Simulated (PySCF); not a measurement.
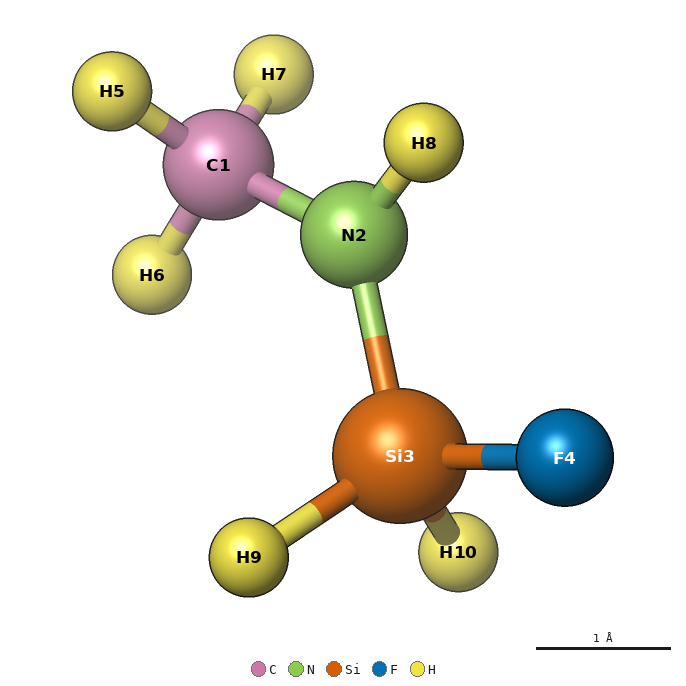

Orthographic view. Depth is shown by fading: the farther an atom, the more it takes the colour of the background. The geometry was computed by an optimisation with PBE0-D3(BJ)/def2-SVP. No frequency run is at hand to confirm it as a minimum.

Give the geometry as a Z-matrix, atoms in numerical order, with these reference atoms: 2 to 1; 3 to 2, 1; 4 to 3, 2, 1; 5 to 1, 2, 3; 6 to 1, 5, 2; 7 to 1, 6, 5; 8 to 2, 1, 6; 9 to 3, 4, 2; 10 to 3, 9, 4.

```
C  
N    1   1.441
Si   2   1.712   1   126.3
F    3   1.625   2   105.5   1   179.5
H    1   1.105   2   113.0   3   115.0
H    1   1.102   5   106.5   2   121.1
H    1   1.105   6   106.4   5  -114.7
H    2   1.013   1   115.8   6   179.2
H    3   1.494   4   107.6   2  -121.9
H    3   1.493   9   108.4   4   116.9
```

Time and hardware: the PBE0-D3(BJ)/def2-SVP geometry optimisation behind this (10 atoms in its input) took 12 s (wall time) on one thread (processor not recorded).
